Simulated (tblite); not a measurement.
B3H9: saddle-point search

- system: B3H9
- method: GFN2-xTB saddle search (eigenvector following) and harmonic vibrations, gas phase (tblite 0.8.0)

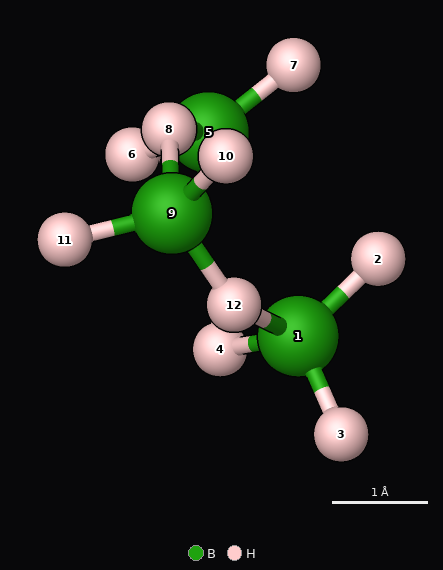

Fig. 1: The structure as given in the input (ball-and-stick view, seen at a tilt; atoms are numbered from 1 in the order of the input). Bond lengths as drawn: B–H 1.16 to 1.40 Å.

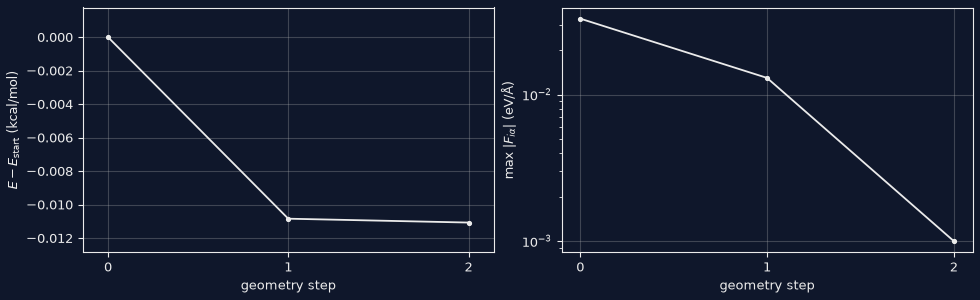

Fig. 2: Progress of the saddle-point search, step by step (steps are counted from 0).

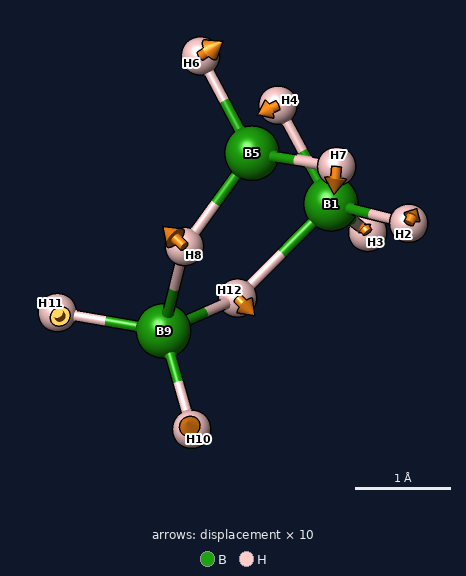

Fig. 3: The starting structure with the displacements as orange arrows, magnified 10 times (ball-and-stick view, seen at a tilt). The two geometries are laid on each other by the best rigid fit. The energy falls by 0.01 kcal/mol in 2 geometry steps. Largest force component: 0.033 eV/Å at the start, 0.001 eV/Å at the end. H8 moves most after the best rigid fit: 0.036 Å. Largest moves by element: H 0.036 Å, B 0.004 Å. (Atoms are counted from 1 in the order of the input.)

The input and output of the run follow.

### The input
```
{"job": {"xc": "GFN2-xTB", "basis": "xTB", "kind": "saddle"}, "charge": 0, "multiplicity": 1}
B     -0.156992     0.943236    -0.978809
H      0.583762     1.546196    -0.283618
H     -0.018495     1.231621    -2.115040
H     -1.295171     0.874569    -0.678657
B     -0.383842     0.280078     1.341248
H     -1.527909     0.225520     1.543744
H      0.306917     0.982594     1.960375
H      0.131003    -0.768210     0.983655
B      0.534249    -1.277743    -0.238399
H      1.681048    -1.473852    -0.080726
H     -0.182182    -2.190452    -0.408879
H      0.327613    -0.373559    -1.044895
```

The first line tells a small driver script what to run in tblite; the rest is the geometry in Å.

Run as:
```bash
OMP_NUM_THREADS=1 python <driver script> task.json out
```

### Log
```
step      E/eV     max force
  0    -224.10366   0.0352
  1    -224.10413   0.0133
  2    -224.10414   0.0010
lowest wavenumbers (cm-1): -516.1 163.4 181.5 245.8 269.6 364.7
```

### Trajectory as extended XYZ (Å, eV, eV/Å), 3 frames, from step=0 to step=2
```
12
Properties=species:S:1:pos:R:3:forces:R:3 step=0 energy=-224.10366
B    -0.1570    0.9432   -0.9788    0.0330   0.0120   0.0030
H     0.5838    1.5462   -0.2836   -0.0200  -0.0040  -0.0010
H    -0.0185    1.2316   -2.1150    0.0010   0.0000   0.0010
H    -1.2952    0.8746   -0.6787   -0.0170  -0.0090   0.0000
B    -0.3838    0.2801    1.3412    0.0090   0.0020   0.0020
H    -1.5279    0.2255    1.5437   -0.0040   0.0060   0.0030
H     0.3069    0.9826    1.9604    0.0030  -0.0040  -0.0050
H     0.1310   -0.7682    0.9837   -0.0040  -0.0010  -0.0010
B     0.5342   -1.2777   -0.2384    0.0200   0.0080   0.0050
H     1.6810   -1.4739   -0.0807   -0.0130   0.0030   0.0000
H    -0.1822   -2.1905   -0.4089   -0.0080  -0.0100  -0.0040
H     0.3276   -0.3736   -1.0449   -0.0010  -0.0040  -0.0030
12
Properties=species:S:1:pos:R:3:forces:R:3 step=1 energy=-224.10413
B    -0.1574    0.9414   -0.9786   -0.0020   0.0010   0.0020
H     0.5710    1.5616   -0.2872   -0.0040  -0.0020  -0.0020
H    -0.0322    1.2303   -2.1162    0.0000  -0.0010   0.0020
H    -1.2940    0.8472   -0.6739    0.0060   0.0010  -0.0010
B    -0.3858    0.2819    1.3410   -0.0010   0.0000   0.0040
H    -1.5281    0.2557    1.5630    0.0130   0.0000  -0.0020
H     0.3326    0.9673    1.9483   -0.0080  -0.0080  -0.0070
H     0.0959   -0.7798    0.9751   -0.0020   0.0070   0.0010
B     0.5382   -1.2768   -0.2390    0.0030  -0.0030  -0.0010
H     1.6796   -1.4769   -0.0518   -0.0100   0.0010  -0.0010
H    -0.1763   -2.1867   -0.4372    0.0060   0.0060   0.0020
H     0.3566   -0.3651   -1.0437    0.0000  -0.0010   0.0040
12
Properties=species:S:1:pos:R:3:forces:R:3 step=2 energy=-224.10414
B    -0.1574    0.9418   -0.9786    0.0000   0.0000   0.0000
H     0.5712    1.5618   -0.2874    0.0000   0.0000   0.0000
H    -0.0313    1.2294   -2.1163    0.0000   0.0000   0.0000
H    -1.2939    0.8493   -0.6741    0.0000   0.0000   0.0000
B    -0.3855    0.2812    1.3407    0.0000   0.0000   0.0000
H    -1.5274    0.2537    1.5617    0.0000   0.0000   0.0000
H     0.3312    0.9673    1.9482    0.0010   0.0000   0.0000
H     0.0977   -0.7795    0.9756    0.0000   0.0000   0.0000
B     0.5378   -1.2766   -0.2386    0.0000   0.0000   0.0000
H     1.6791   -1.4767   -0.0530    0.0010   0.0000   0.0000
H    -0.1764   -2.1865   -0.4356    0.0000   0.0000   0.0000
H     0.3550   -0.3651   -1.0426    0.0000   0.0000   0.0000
```

### Summary

| quantity | value |
| --- | --- |
| outcome | converged |
| total energy | −224.1041 eV |
| point group | Cs |
| hardware | 1 CPU thread, shared host |
| wall time | 0.56 s |
| peak memory | 0.19 GiB |

Hardware used: one thread of Arm Neoverse V2. The machine was shared with other jobs.
